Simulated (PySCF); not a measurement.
# Run report: C3H5CuF (charge +1), geometry relaxation

C3H5CuF, charge +1, computed with PBE0-D3(BJ)/def2-SVP geometry optimisation, gas phase (PySCF 2.14.0).

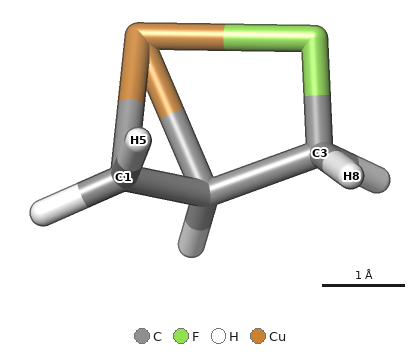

Figure 1. The input geometry (stick view, seen at a tilt; atoms are numbered from 1 in the order of the input). Sticks mark near contacts.

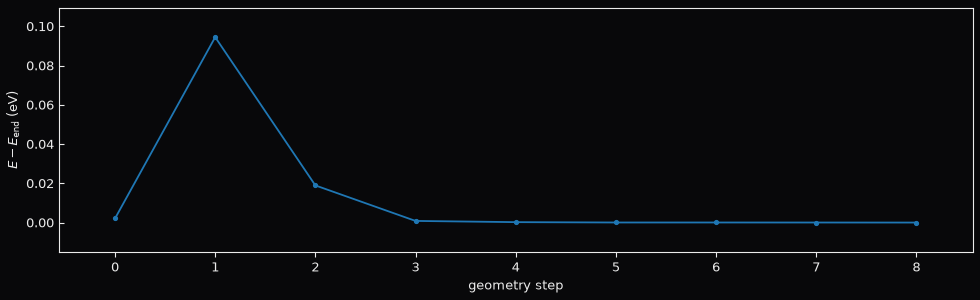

Figure 2. Progress of the relaxation, step by step (steps are counted from 0).

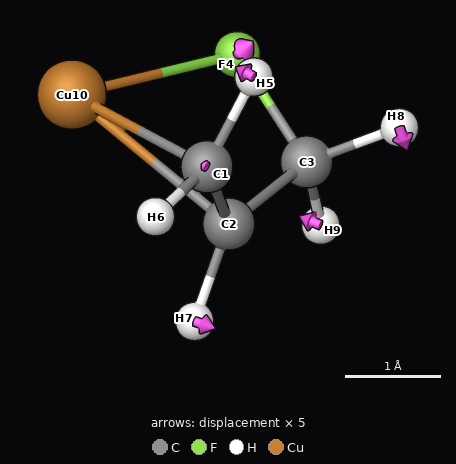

Figure 3. The starting structure with the displacements as pink arrows, magnified 5 times (ball-and-stick view, seen at an oblique angle). The two geometries are laid on each other by the best rigid fit. After 8 geometry steps the energy has fallen by 0.002 eV. Largest force component: 0.18 eV/Å at the start, 0.014 eV/Å at the end. The largest move after the best rigid fit is that of F4, 0.067 Å. Largest moves by element: F 0.067 Å, H 0.058 Å, C 0.017 Å, Cu 0.013 Å. Distances before and after: C2–Cu10 2.149 → 2.162 Å, F4–Cu10 2.236 → 2.248 Å, C1–Cu10 2.133 → 2.123 Å, C3–F4 1.413 → 1.407 Å. (Atoms are counted from 1 in the order of the input.)

These pictures come from the run below.

### Input file
```
{"job": {"xc": "PBE0", "basis": "def2-SVP", "d3": "d3bj", "grid": 1, "kind": "geom"}, "charge": 1, "multiplicity": 1}
C      1.396340     0.473457     0.176282
C      0.424592    -0.231542    -0.480576
C     -1.014473    -0.259451    -0.015185
F     -1.030227    -0.938413     1.224033
H      1.152126     1.143853     1.014062
H      2.416675     0.527524    -0.221660
H      0.673578    -0.743643    -1.421590
H     -1.415507     0.756054     0.159488
H     -1.668703    -0.808383    -0.712431
Cu     1.157195    -1.399792     1.167593
```

The first line tells a small driver script what to run in PySCF; the rest is the geometry in Å.

Launch command:
```bash
OMP_NUM_THREADS=1 python <driver script> task.json out
```

### Log
```
step   0  E = -1856.54116104  max force = 0.003553
step   1  E = -1856.53776555  max force = 0.026337
step   2  E = -1856.54054156  max force = 0.010730
step   3  E = -1856.54120670  max force = 0.002642
step   4  E = -1856.54122950  max force = 0.001228
step   5  E = -1856.54123592  max force = 0.000432
step   6  E = -1856.54123584  max force = 0.001004
step   7  E = -1856.54123637  max force = 0.000810
step   8  E = -1856.54123722  max force = 0.000267
optimisation converged
```

### Trajectory as extended XYZ (Å, eV, eV/Å), 9 frames, from step=0 to step=8
```
10
Properties=species:S:1:pos:R:3:forces:R:3 step=0 energy=-50519.05819
C     1.3963    0.4735    0.1763   -0.0026  -0.0058   0.0033
C     0.4246   -0.2315   -0.4806   -0.0047   0.0036  -0.0120
C    -1.0145   -0.2595   -0.0152   -0.0781   0.0360   0.0213
F    -1.0302   -0.9384    1.2240   -0.0305   0.0484  -0.1345
H     1.1521    1.1439    1.0141    0.0089  -0.0337  -0.0429
H     2.4167    0.5275   -0.2217   -0.0311   0.0030   0.0088
H     0.6736   -0.7436   -1.4216   -0.0237   0.0342   0.0465
H    -1.4155    0.7560    0.1595    0.0646  -0.1827  -0.0245
H    -1.6687   -0.8084   -0.7124    0.1001   0.0813   0.1300
Cu    1.1572   -1.3998    1.1676   -0.0030   0.0157   0.0040
10
Properties=species:S:1:pos:R:3:forces:R:3 step=1 energy=-50518.96580
C     1.2960    0.6296    0.0828    0.1400  -0.2321  -0.2753
C     0.4794   -0.3312   -0.4413    0.1007  -0.2635  -0.2577
C    -0.9620   -0.4717   -0.0387    0.8881   0.2702  -0.0208
F    -1.0290   -0.6266    1.3241    0.0416  -0.0369   1.2445
H     0.9085    1.4062    0.7388   -0.1127   0.3378   0.1998
H     2.3173    0.7335   -0.2872    0.1443   0.0969   0.0068
H     0.8539   -0.9962   -1.2420   -0.0711   0.2129   0.1933
H    -1.5321    0.3934   -0.2867   -0.6693   1.1347  -0.4175
H    -1.4185   -1.3220   -0.4631   -0.6556  -1.3543  -0.8806
Cu    1.1781   -0.8958    1.5030    0.1940  -0.1658   0.2076
10
Properties=species:S:1:pos:R:3:forces:R:3 step=2 energy=-50519.04134
C     1.3400    0.5695    0.1474    0.0057  -0.0834  -0.0908
C     0.4488   -0.2626   -0.4683    0.0317  -0.1228  -0.1208
C    -0.9896   -0.3777   -0.0351    0.3532   0.0407   0.0383
F    -1.0076   -0.8476    1.2772    0.0502  -0.1211   0.4420
H     1.0199    1.2761    0.9181   -0.0393   0.1477   0.1235
H     2.3564    0.6712   -0.2375    0.1338   0.0452  -0.0172
H     0.7599   -0.8279   -1.3601   -0.0080   0.0686   0.0745
H    -1.4965    0.5802   -0.0417   -0.2567   0.5518  -0.0395
H    -1.5396   -1.0836   -0.6355   -0.3534  -0.4491  -0.4759
Cu    1.1999   -1.1780    1.3256    0.0829  -0.0776   0.0659
10
Properties=species:S:1:pos:R:3:forces:R:3 step=3 energy=-50519.05944
C     1.3441    0.5684    0.1502   -0.0408  -0.0024  -0.0048
C     0.4496   -0.2643   -0.4651   -0.0130  -0.0174   0.0149
C    -0.9956   -0.3801   -0.0371   -0.0501   0.0579  -0.1359
F    -1.0057   -0.8514    1.2866   -0.0197   0.0059   0.0000
H     1.0241    1.2812    0.9238    0.0118   0.0036  -0.0125
H     2.3646    0.6733   -0.2347   -0.0062   0.0088   0.0148
H     0.7621   -0.8248   -1.3557    0.0127   0.0018  -0.0065
H    -1.5059    0.5973   -0.0485    0.0204  -0.0709   0.0227
H    -1.5524   -1.0965   -0.6595    0.0409   0.0533   0.0778
Cu    1.2069   -1.1834    1.3301    0.0440  -0.0407   0.0297
10
Properties=species:S:1:pos:R:3:forces:R:3 step=4 energy=-50519.06006
C     1.3423    0.5673    0.1530   -0.0135  -0.0012  -0.0119
C     0.4515   -0.2663   -0.4662   -0.0253   0.0099   0.0223
C    -0.9946   -0.3779   -0.0413   -0.0162   0.0164  -0.0632
F    -1.0078   -0.8503    1.2826   -0.0040   0.0064   0.0086
H     1.0200    1.2800    0.9253   -0.0005   0.0018  -0.0081
H     2.3638    0.6747   -0.2280    0.0031   0.0020   0.0117
H     0.7672   -0.8259   -1.3565    0.0057   0.0019   0.0012
H    -1.5041    0.5980   -0.0502    0.0097  -0.0145   0.0058
H    -1.5525   -1.0930   -0.6601    0.0079   0.0090   0.0126
Cu    1.2057   -1.1871    1.3315    0.0330  -0.0317   0.0209
10
Properties=species:S:1:pos:R:3:forces:R:3 step=5 energy=-50519.06023
C     1.3417    0.5656    0.1583   -0.0129   0.0083   0.0025
C     0.4535   -0.2668   -0.4655   -0.0078   0.0097  -0.0097
C    -0.9942   -0.3758   -0.0482    0.0124  -0.0064   0.0222
F    -1.0118   -0.8493    1.2764   -0.0021   0.0076  -0.0050
H     1.0142    1.2782    0.9283    0.0008   0.0034   0.0033
H     2.3653    0.6750   -0.2161    0.0024  -0.0067   0.0053
H     0.7733   -0.8248   -1.3553    0.0028  -0.0045   0.0030
H    -1.5018    0.5998   -0.0554   -0.0046   0.0208  -0.0068
H    -1.5518   -1.0894   -0.6668   -0.0080  -0.0159  -0.0222
Cu    1.2033   -1.1930    1.3345    0.0170  -0.0163   0.0074
10
Properties=species:S:1:pos:R:3:forces:R:3 step=6 energy=-50519.06023
C     1.3402    0.5642    0.1657    0.0051   0.0070   0.0054
C     0.4560   -0.2670   -0.4650    0.0006   0.0194  -0.0099
C    -0.9937   -0.3736   -0.0558    0.0097  -0.0247   0.0516
F    -1.0173   -0.8482    1.2690   -0.0032   0.0110  -0.0196
H     1.0092    1.2763    0.9348   -0.0064  -0.0021   0.0031
H     2.3663    0.6742   -0.2017    0.0045  -0.0097   0.0016
H     0.7808   -0.8237   -1.3539    0.0012  -0.0032   0.0054
H    -1.4992    0.6031   -0.0636   -0.0060   0.0187  -0.0110
H    -1.5498   -1.0861   -0.6769   -0.0093  -0.0128  -0.0229
Cu    1.1993   -1.1994    1.3374    0.0040  -0.0035  -0.0037
10
Properties=species:S:1:pos:R:3:forces:R:3 step=7 energy=-50519.06025
C     1.3401    0.5635    0.1713    0.0053   0.0044   0.0097
C     0.4577   -0.2660   -0.4641    0.0047   0.0119  -0.0129
C    -0.9936   -0.3725   -0.0608    0.0044  -0.0186   0.0417
F    -1.0219   -0.8478    1.2633   -0.0057   0.0088  -0.0167
H     1.0064    1.2746    0.9400   -0.0042  -0.0025   0.0031
H     2.3680    0.6725   -0.1914    0.0017  -0.0074   0.0011
H     0.7857   -0.8220   -1.3522    0.0012  -0.0024   0.0035
H    -1.4983    0.6050   -0.0701   -0.0039   0.0068  -0.0099
H    -1.5477   -1.0844   -0.6853   -0.0021  -0.0030  -0.0118
Cu    1.1955   -1.2033    1.3393   -0.0014   0.0020  -0.0078
10
Properties=species:S:1:pos:R:3:forces:R:3 step=8 energy=-50519.06027
C     1.3403    0.5632    0.1744    0.0035   0.0000   0.0083
C     0.4586   -0.2652   -0.4636    0.0018   0.0078  -0.0069
C    -0.9935   -0.3721   -0.0630   -0.0008  -0.0087   0.0137
F    -1.0248   -0.8478    1.2603   -0.0062   0.0050  -0.0056
H     1.0053    1.2736    0.9432   -0.0018  -0.0019   0.0018
H     2.3690    0.6713   -0.1864    0.0004  -0.0037   0.0025
H     0.7882   -0.8210   -1.3513    0.0016  -0.0012   0.0016
H    -1.4981    0.6059   -0.0736   -0.0006  -0.0035  -0.0072
H    -1.5462   -1.0836   -0.6898    0.0033   0.0047  -0.0013
Cu    1.1930   -1.2047    1.3399   -0.0012   0.0015  -0.0069
```

### Key numbers

```json
{"quantity": "outcome", "value": "converged"}
{"quantity": "total energy", "value": "−1856.541237 hartree"}
{"quantity": "point group", "value": "C1"}
{"quantity": "hardware", "value": "1 CPU thread, shared host"}
{"quantity": "wall time", "value": "76 s"}
{"quantity": "peak memory", "value": "0.63 GiB"}
```

Hardware: one thread of Arm Neoverse N1. The machine was shared with other jobs.
